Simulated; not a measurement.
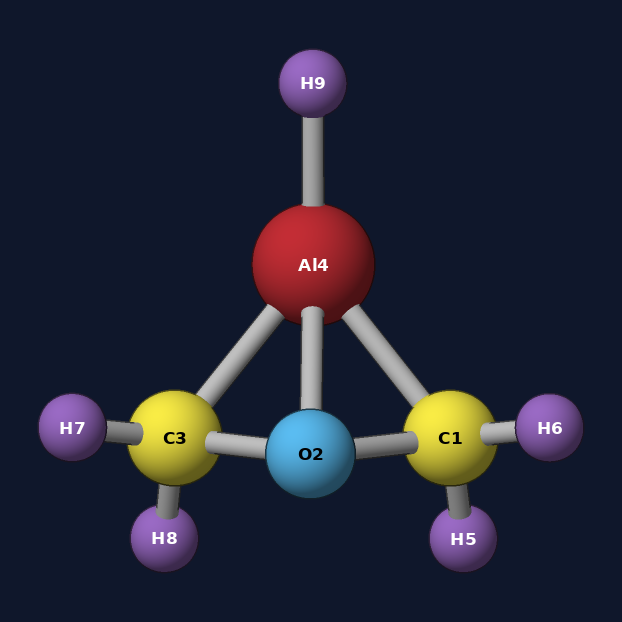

The questions are on Mulliken charges. Computed geometry: PBE0-D4/def2-TZVP optimisation. No frequency run is at hand to confirm it as a minimum. Level of theory: RKS PBE0-D4/def2-TZVP.

Give the Mulliken charges atom by atom.

```csv
atom,value (e)
C1,−0.28
O2,−0.20
C3,−0.28
Al4,0.35
H5,0.12
H6,0.13
H7,0.13
H8,0.12
H9,−0.09
```

Mulliken values depend strongly on the basis set and can even reverse the polarity of a bond.

The PBE0-D4/def2-TZVP run behind this (9 atoms in its input) took 29 s on 2 threads of Arm Neoverse V2. The host was shared with other jobs. The program was a development build.
